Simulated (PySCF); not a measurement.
```xyz
16
charge 0, multiplicity 1
C     2.3982    1.0248   -0.6171
O     1.6002    0.7421    0.5378
C     0.4050    0.1924    0.3768
C    -0.5048   -0.0675    1.2818
C    -1.8842   -0.6185    0.8972
C    -1.7271   -0.9984   -0.5503
S    -0.0816   -0.1941   -1.3014
O     0.9423   -1.2661   -1.7255
H     2.9140    0.0822   -0.7952
H     1.7373    1.3386   -1.4492
H     2.9671    1.7966   -0.1901
H    -0.0748    0.0074    2.3189
H    -2.1698   -1.4334    1.6041
H    -2.6721    0.0467    1.0793
H    -1.5748   -2.0284   -0.7056
H    -2.5804   -0.6673   -1.0821
```

Geometry: a frame of a GFN2-xTB molecular-dynamics simulation, not a minimum.

Work out the structure from the coordinates.

The molecule is C5H8O2S. SMILES: `COC1=CCC[S@@]1=O`. Independent rings (smallest set): 1 of 5 members. Among its groups: ether, alkene, sulfoxide. Coordination: 3 C tetrahedral; 1 O bent; 2 C trigonal planar; 1 S trigonal pyramidal.

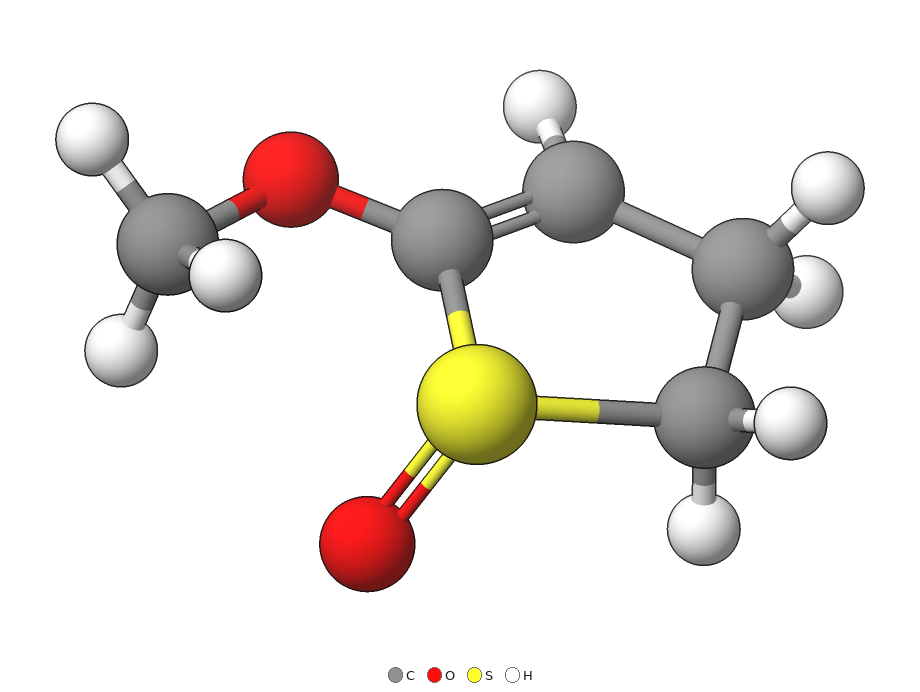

The PBE0/pcSseg-1 NMR shielding run behind this (16 atoms in its input) took 75 s of wall time on one thread (processor not recorded).
